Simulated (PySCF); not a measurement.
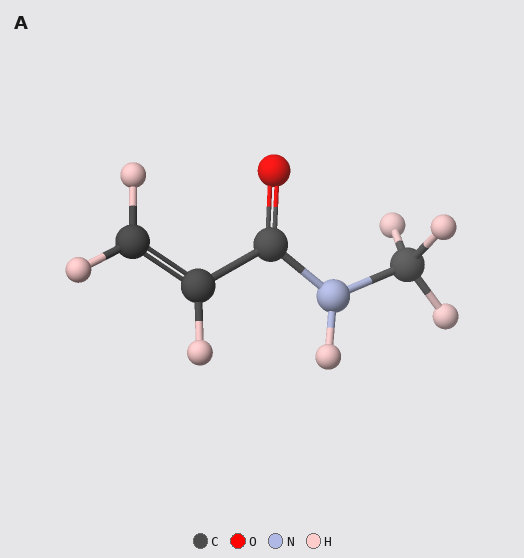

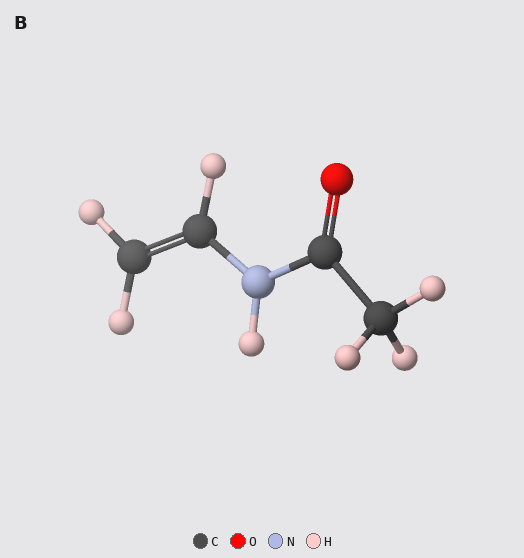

2 stationary structures of one formula. Geometries: PBE0-D3(BJ)/def2-SVP. Electronic energies: PBE0-D3(BJ)/def2-SVP (PySCF 2.14.0), without zero-point energy. No frequency run is at hand to confirm each as a minimum. Each is one conformer, not always the lowest.

Question: Are they conformers, stereoisomers or constitutional isomers?

Answer: They are constitutional isomers of C4H7NO: A `C=CC(=O)NC`, B `C=CNC(C)=O`.

Question: Which is lowest in energy, and by how much?

Answer: B is lowest; A lies 24.8 kJ/mol above it.

Run times: of two timed runs behind this (PBE0-D3(BJ)/def2-SVP geometry optimisation; inputs of 13 atoms), the shorter took 26 s of wall time and the longer 44 s, on one thread (processor not recorded).
